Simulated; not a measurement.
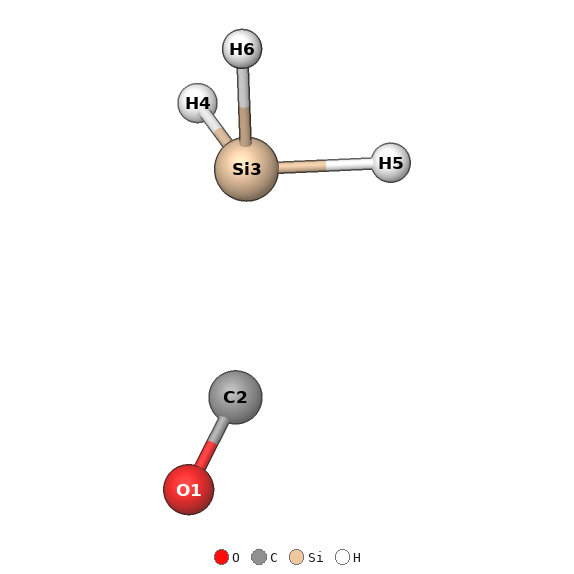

State: charge −1, singlet. The geometry was computed by an optimisation with PBE0-D4/def2-TZVPD. No frequency run is at hand to confirm it as a minimum.

Give the bond lengths.

| bond | length (Å) |
| --- | --- |
| O1–C2 | 1.146 |
| Si3–H4 | 1.532 |
| Si3–H5 | 1.532 |
| Si3–H6 | 1.547 |

Run time: the PBE0-D4/def2-TZVPD run behind this (6 atoms in its input) took 30 s (wall time) on 2 threads of Intel Xeon Platinum 8259CL. The host was shared, and the program was a development build.
